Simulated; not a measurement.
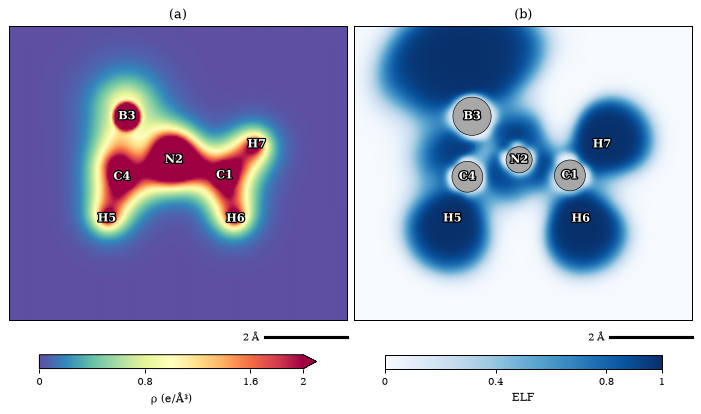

Figure. C$_{2}$H$_{3}$BN (charge −1). (a) electron density; (b) electron localisation function on the molecular plane. Grey discs cover the atomic cores in the ELF map.

Geometry: PBE0-D4/def2-TZVPD; the highest occupied orbital lies above zero, a sign that basis and functional describe the outermost electron poorly.

The calculation used an electronic-structure code, RKS PBE0-D4/def2-TZVPPD.

The calculation's input:

```
crystal:
  periodic: [false, false, false]
  atoms:
    - {symbol: C, position_ang: [-0.104517, 0.669717, -0.115798]}
    - {symbol: N, position_ang: [0.417157, -0.485501, 0.165459]}
    - {symbol: B, position_ang: [1.598645, -1.504086, 0.312297]}
    - {symbol: C, position_ang: [0.157609, -1.722939, 0.581457]}
    - {symbol: H, position_ang: [-0.801733, -2.155870, 0.848694]}
    - {symbol: H, position_ang: [-1.175689, 0.837488, -0.017158]}
    - {symbol: H, position_ang: [0.549256, 1.467725, -0.452247]}
basis:
  gaussian: {orbitals: "def2-TZVPPD.json"}
total_charge: -1
hamiltonian: {xc: pbe0, dispersion: d4}
output: {orbitals: {seedname: orbitals}}
```

Launched as:

```sh
dft run in.yaml --threads 2 --pin off --events-out ev --progress --plain --max-ram 4352MiB
```

**Describe what can be read from this map.**

Atoms in the plane: C, N, B and H.
C–N (1.30 Å): the density is about 2.6 e/Å³ at the midpoint; the ELF peaks at about 0.90 between the atoms, as expected for a covalent bond.
C–B (1.48 Å): ρ at the midpoint is about 1.5 e/Å³; the ELF peaks at about 0.90 between the atoms, as expected for a covalent bond.
B–N (1.57 Å): ρ is about 1.3 e/Å³ halfway; the ELF peaks at about 0.85 between the atoms, as expected for a polar covalent bond.
C–H (1.09 Å): ρ at the midpoint is about 2 e/Å³; the ELF climbs to about 1 towards the hydrogen, as it does in any bond to H; a covalent bond by its length.

The PBE0-D4/def2-TZVPPD run behind this (7 atoms in its input) needed 2.3 s of wall time on 2 threads of Arm Neoverse V2. The host was shared, so the time is rough. The program was a development build.
